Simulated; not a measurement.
**ZnNH₅O₂: nudged elastic band**

- system: ZnNH₅O₂
- method: RKS PBE0-D4/def2-SVP

One setting was made poor on purpose. It belongs to a series of runs on one base structure; here: band between the two ends.

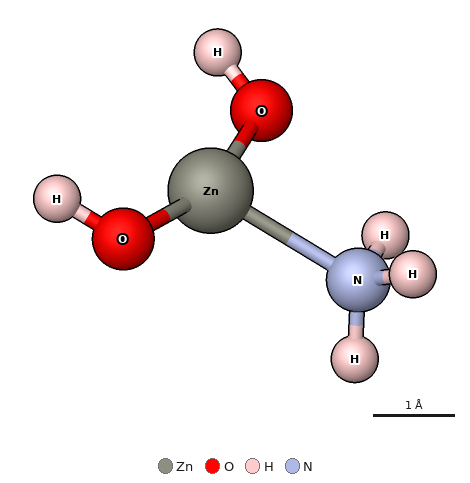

**Figure 1.** The input geometry (ball-and-stick view, seen at a tilt). Sticks mark near contacts. Bond lengths as drawn: H–N 1.02 Å, H–O 0.96 Å, N–Zn 2.15 Å and O–Zn 1.80 to 1.82 Å.

Input file
```yaml
crystal:
  periodic: [false, false, false]
  atoms:
    - { symbol: Zn, position_ang: [0.044161, 0.380839, -0.648857] }
    - { symbol: O, position_ang: [1.648893, 0.692533, 0.153476] }
    - { symbol: O, position_ang: [-1.288294, 0.420692, -1.860981] }
    - { symbol: H, position_ang: [0.494029, -0.628513, 1.519281] }
    - { symbol: "N", position_ang: [-0.41917, -0.796238, 1.086247] }
    - { symbol: H, position_ang: [2.286292, 1.246309, -0.303003] }
    - { symbol: H, position_ang: [-1.068124, 0.944196, -2.636739] }
    - { symbol: H, position_ang: [-0.551864, -1.799741, 0.974874] }
    - { symbol: H, position_ang: [-1.145723, -0.460178, 1.715704] }
basis:
  gaussian: { orbitals: def2-SVP }
hamiltonian:
  xc: pbe0
  dispersion: d4
neb:
  order_check: false
  images: 3
  f_tol: 0.03
  max_iterations: 60
  climbing: false
  final_atoms:
    - { symbol: Zn, position_ang: [-0.63826831, -0.01579508, -0.52371596] }
    - { symbol: O, position_ang: [1.5279166, 0.34129272, -0.07006462] }
    - { symbol: O, position_ang: [-1.26264925, 0.65533915, -2.05615911] }
    - { symbol: H, position_ang: [1.15271969, -0.1200239, 0.73705556] }
    - { symbol: "N", position_ang: [-0.4448342, -0.81084386, 1.17539165] }
    - { symbol: H, position_ang: [1.8367006, 1.20517285, 0.22471002] }
    - { symbol: H, position_ang: [-0.55532301, 1.00295695, -2.60857599] }
    - { symbol: H, position_ang: [-0.57169729, -1.8218358, 1.21163094] }
    - { symbol: H, position_ang: [-1.04436482, -0.43636402, 1.90972952] }
  initial_path:
    images:
      - { positions_ang: [[0.044161, 0.380839, -0.648857], [1.648893, 0.692533, 0.153476], [-1.288294, 0.420692, -1.860981], [0.494029, -0.628513, 1.519281], [-0.41917, -0.796238, 1.086247], [2.286292, 1.246309, -0.303003], [-1.068124, 0.944196, -2.636739], [-0.551864, -1.799741, 0.974874], [-1.145723, -0.460178, 1.715704]] }
      - { positions_ang: [[-0.31465405, 0.36331852, -0.66113461], [1.54345005, 0.5102559, 0.04272181], [-1.29818252, 0.54372737, -2.06071299], [0.65029939, -0.48830122, 1.16679933], [-0.40121574, -0.79300589, 1.16793267], [2.05520989, 1.15958949, 0.04578671], [-0.84239033, 0.95431127, -2.74478724], [-0.49997166, -1.79779095, 1.10571849], [-0.89234502, -0.45220548, 1.93767785]] }
      - { positions_ang: [[-0.6734691, 0.34579804, -0.67341222], [1.43800709, 0.32797879, -0.06803238], [-1.30807103, 0.66676274, -2.26044499], [0.80656977, -0.34808945, 0.81431766], [-0.38326148, -0.78977378, 1.24961834], [1.82412777, 1.07286997, 0.39457641], [-0.61665665, 0.96442655, -2.85283548], [-0.44807932, -1.7958409, 1.23656297], [-0.63896705, -0.44423296, 2.15965169]] }
      - { positions_ang: [[-0.65586871, 0.16500148, -0.59856409], [1.48296185, 0.33463576, -0.0690485], [-1.28536014, 0.66105094, -2.15830205], [0.97964473, -0.23405667, 0.77568661], [-0.41404784, -0.80030882, 1.21250499], [1.83041418, 1.13902141, 0.30964322], [-0.58598983, 0.98369175, -2.73070574], [-0.5098883, -1.80883835, 1.22409695], [-0.84166594, -0.44029849, 2.03469061]] }
      - { positions_ang: [[-0.63826831, -0.01579508, -0.52371596], [1.5279166, 0.34129272, -0.07006462], [-1.26264925, 0.65533915, -2.05615911], [1.15271969, -0.1200239, 0.73705556], [-0.4448342, -0.81084386, 1.17539165], [1.8367006, 1.20517285, 0.22471002], [-0.55532301, 1.00295695, -2.60857599], [-0.57169729, -1.8218358, 1.21163094], [-1.04436482, -0.43636402, 1.90972952]] }
```

Machine: 2 threads of Intel Xeon @ 2.70GHz, 189 GiB of memory available, shared host.

Launched with:
```bash
dft run input.yaml --threads 2 --pin off --max-ram 3072MiB --backend cpu --events-out ev --progress --plain --runs-dir out
```

The program's output
```
Engine: dft, x86_64-unknown-linux-gnu
Functional definition: PBE0
  parameter a = 0.25
  parameter kappa = 0.804
  parameter beta = 0.06672455060314922
  exchange = (1 - a)*pbe_x(kappa = kappa, mu = beta*pi^2/3) + a*exact_x
  correlation = pbe_c(beta = beta)
1032 factors; integrals over basis functions are off by at most 4.8e-4 eV
mean field evaluation 1: about -54048.8738 eV, gradient 8.8e1 eV
mean field evaluation 2: about -54025.1716 eV, gradient 1.4e2 eV
mean field evaluation 4: about -54062.2317 eV, gradient 6.6e0 eV
mean field evaluation 8: about -54062.4136 eV, gradient 4.8e-1 eV
mean field evaluation 16: about -54062.4140 eV, gradient 4.3e-5 eV
mean field -54062.41396520 eV, -1986.7570684009 hartree, gradient 4.3e-5 eV, S^2 0.000000; 0 other end points of the search recorded, 0 dependent functions left out
the calculation of the forces begins
reference -54062.41399925 eV, -1986.7570696522 hartree; 29, 29 occupied and 69, 69 virtual orbitals, 1032 factors
1034 factors; integrals over basis functions are off by at most 7.8e-4 eV
mean field -54061.98048028 eV, -1986.7411381239 hartree, gradient 3.3e-5 eV, S^2 0.000000; 0 other end points of the search recorded, 0 dependent functions left out
[... from here on the field's lines of each further geometry are left out, up to the last ...]
NEB iter   1: max|band force component| = 9.728e0 eV/Å  barrier→ = 1.1893 eV  barrier← = 0.7557 eV  Δτ_max = 0.1886 Å  (133 SCF iters)
NEB iter   2: max|band force component| = 1.642e0 eV/Å  barrier→ = 0.7586 eV  barrier← = 0.3251 eV  Δτ_max = 0.2000 Å  (90 SCF iters)
NEB iter   3: max|band force component| = 1.087e0 eV/Å  barrier→ = 0.5595 eV  barrier← = 0.1259 eV  Δτ_max = 0.0987 Å  (91 SCF iters)
NEB iter   4: max|band force component| = 6.718e-1 eV/Å  barrier→ = 0.5346 eV  barrier← = 0.1011 eV  Δτ_max = 0.1512 Å  (92 SCF iters)
NEB iter   5: max|band force component| = 4.763e-1 eV/Å  barrier→ = 0.5166 eV  barrier← = 0.0830 eV  Δτ_max = 0.1218 Å  (94 SCF iters)
NEB iter   6: max|band force component| = 2.753e-1 eV/Å  barrier→ = 0.5121 eV  barrier← = 0.0786 eV  Δτ_max = 0.0700 Å  (93 SCF iters)
NEB iter   7: max|band force component| = 1.160e-1 eV/Å  barrier→ = 0.4960 eV  barrier← = 0.0625 eV  Δτ_max = 0.0444 Å  (94 SCF iters)
NEB iter   8: max|band force component| = 7.743e-2 eV/Å  barrier→ = 0.4964 eV  barrier← = 0.0629 eV  Δτ_max = 0.0210 Å  (95 SCF iters)
NEB iter   9: max|band force component| = 3.829e-2 eV/Å  barrier→ = 0.4937 eV  barrier← = 0.0602 eV  Δτ_max = 0.0350 Å  (86 SCF iters)
NEB iter  10: max|band force component| = 3.870e-2 eV/Å  barrier→ = 0.4896 eV  barrier← = 0.0561 eV  Δτ_max = 0.0176 Å  (95 SCF iters)
NEB iter  11: max|band force component| = 6.612e-2 eV/Å  barrier→ = 0.4883 eV  barrier← = 0.0547 eV  Δτ_max = 0.0088 Å  (96 SCF iters)
the calculation of the forces begins
reference -54061.97825176 eV, -1986.7410562272 hartree; 29, 29 occupied and 69, 69 virtual orbitals, 1032 factors
1034 factors; integrals over basis functions are off by at most 7.3e-4 eV
mean field evaluation 352: about -54061.9270 eV, gradient 9.3e-3 eV
mean field -54061.92696195 eV, -1986.7391713615 hartree, gradient 2.6e-5 eV, S^2 0.000000; 1 other end points of the search recorded, 0 dependent functions left out
the calculation of the forces begins
reference -54061.92699634 eV, -1986.7391726253 hartree; 29, 29 occupied and 69, 69 virtual orbitals, 1034 factors
NEB iter  12: max|band force component| = 2.950e-2 eV/Å  barrier→ = 0.4879 eV  barrier← = 0.0544 eV  Δτ_max = 0.0000 Å  (170 SCF iters)
```

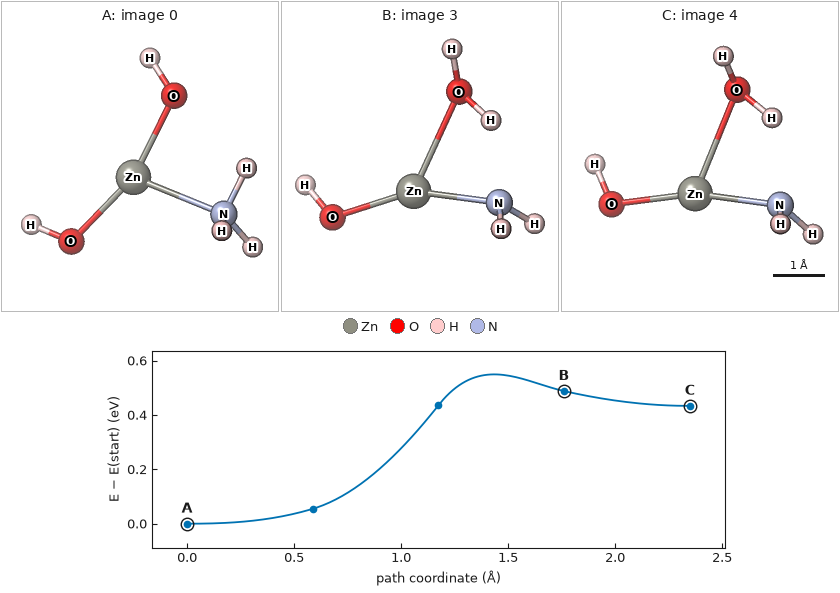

**Figure 2.** Images of the last band (counted from 0; ball-and-stick, seen at a tilt) above the energy along the path; the line is a cubic interpolation that uses the forces. The highest image is number 3, 0.488 eV above the start and 0.054 eV above the end; the end lies 0.434 eV above the start. The path is 2.35 Å long. The band converged in 12 iterations.

```
Total energy: -54062.03295877 eV, -1986.7430666726 hartree
Atom 0 at    -0.541847     0.061577    -0.568544 Å, force    -0.082318    -0.054400     0.032150 eV/Å
Atom 1 at     1.541893     0.315352     0.057343 Å, force     0.009933     0.004899    -0.049331 eV/Å
Atom 2 at    -1.359423     0.607151    -2.060550 Å, force     0.018624     0.017402    -0.010661 eV/Å
Atom 3 at     1.058464    -0.050651     0.877100 Å, force     0.119969     0.028364    -0.082394 eV/Å
Atom 4 at    -0.441348    -0.735149     1.156327 Å, force    -0.005535    -0.024343    -0.002443 eV/Å
Atom 5 at     2.122017     1.041707     0.304686 Å, force    -0.058742     0.042937    -0.003663 eV/Å
Atom 6 at    -0.811612     0.997174    -2.746777 Å, force     0.086633     0.001639     0.057847 eV/Å
Atom 7 at    -0.402208    -1.753820     1.155641 Å, force    -0.053979    -0.025149     0.018993 eV/Å
Atom 8 at    -1.165737    -0.483442     1.824776 Å, force    -0.034585     0.008650     0.039501 eV/Å
Dipole moment:     0.411029     0.119273     0.356281 e Å
this run last wrote the band of iteration 12 to [file]
```

The last band as extended XYZ (Å, eV, eV/Å)
```
9
Properties=species:S:1:pos:R:3:forces:R:3 image=0 energy=-54062.52087
Zn    0.0442    0.3808   -0.6489   -0.0172  -0.0053  -0.0077
O     1.6489    0.6925    0.1535    0.0080   0.0003   0.0055
O    -1.2883    0.4207   -1.8610    0.0108  -0.0003   0.0085
H     0.4940   -0.6285    1.5193   -0.0062   0.0026  -0.0059
N    -0.4192   -0.7962    1.0862    0.0155   0.0059   0.0005
H     2.2863    1.2463   -0.3030    0.0006  -0.0012   0.0007
H    -1.0681    0.9442   -2.6367   -0.0037   0.0018  -0.0037
H    -0.5519   -1.7997    0.9749   -0.0010  -0.0036  -0.0013
H    -1.1457   -0.4602    1.7157   -0.0066  -0.0003   0.0033
9
Properties=species:S:1:pos:R:3:forces:R:3 image=1 energy=-54062.46619
Zn   -0.1014    0.3064   -0.6908    0.1038   0.0454  -0.0202
O     1.5547    0.4775    0.1021    0.0134   0.0485   0.0339
O    -1.3339    0.5431   -1.9816    0.0102  -0.0193   0.0293
H     0.5523   -0.4579    1.3218   -0.0639  -0.0786   0.1131
N    -0.4073   -0.7927    1.1155   -0.0204  -0.0239  -0.0142
H     2.1582    1.1963   -0.0878    0.0467   0.0509  -0.1256
H    -0.9545    1.0043   -2.7363   -0.0355  -0.0034   0.0022
H    -0.4179   -1.8104    1.1230   -0.0388  -0.0155  -0.0112
H    -1.0500   -0.4667    1.8342   -0.0156  -0.0042  -0.0074
9
Properties=species:S:1:pos:R:3:forces:R:3 image=2 energy=-54062.08513
Zn   -0.3236    0.1847   -0.6509    0.4521   0.2470  -0.1698
O     1.4928    0.3414    0.0425   -0.1250   0.0221  -0.0204
O    -1.3698    0.5959   -2.0526    0.0025  -0.0128  -0.0165
H     0.6920   -0.2731    1.0668   -0.7555  -0.4528   0.3959
N    -0.3580   -0.7440    1.1384    0.1367  -0.0061  -0.0129
H     2.0765    1.0877    0.1952   -0.0543   0.0961  -0.2206
H    -0.8476    1.0092   -2.7483   -0.0487   0.0036   0.0030
H    -0.3429   -1.7621    1.1555    0.0889  -0.0033   0.0149
H    -1.0192   -0.4397    1.8533    0.3033   0.1063   0.0265
9
Properties=species:S:1:pos:R:3:forces:R:3 image=3 energy=-54062.03292
Zn   -0.5418    0.0616   -0.5685   -0.0823  -0.0544   0.0321
O     1.5419    0.3154    0.0573    0.0099   0.0049  -0.0493
O    -1.3594    0.6072   -2.0606    0.0186   0.0174  -0.0107
H     1.0585   -0.0507    0.8771    0.1200   0.0284  -0.0824
N    -0.4413   -0.7351    1.1563   -0.0055  -0.0243  -0.0024
H     2.1220    1.0417    0.3047   -0.0587   0.0429  -0.0037
H    -0.8116    0.9972   -2.7468    0.0866   0.0016   0.0578
H    -0.4022   -1.7538    1.1556   -0.0540  -0.0251   0.0190
H    -1.1657   -0.4834    1.8248   -0.0346   0.0086   0.0395
9
Properties=species:S:1:pos:R:3:forces:R:3 image=4 energy=-54062.08733
Zn   -0.6383   -0.0158   -0.5237    0.0030  -0.0031   0.0034
O     1.5279    0.3413   -0.0701   -0.0067  -0.0020   0.0013
O    -1.2626    0.6553   -2.0562    0.0003   0.0015  -0.0032
H     1.1527   -0.1200    0.7371    0.0022  -0.0003   0.0003
N    -0.4448   -0.8108    1.1754    0.0010   0.0002  -0.0051
H     1.8367    1.2052    0.2247    0.0061   0.0037  -0.0003
H    -0.5553    1.0030   -2.6086   -0.0022   0.0001  -0.0012
H    -0.5717   -1.8218    1.2116    0.0004  -0.0011  -0.0011
H    -1.0444   -0.4364    1.9097   -0.0040   0.0012   0.0061
```

Results in brief

| quantity | value |
| --- | --- |
| outcome | converged |
| highest image above the start | 0.488 eV |
| highest image above the end | 0.054 eV |
| wall time | 2.1 min (CPU time 4 min) |
| peak memory | 0.23 GiB |

Notes

A deliberately poor setting: few images. Whether the highest image is a saddle point, and of what order, was not checked.
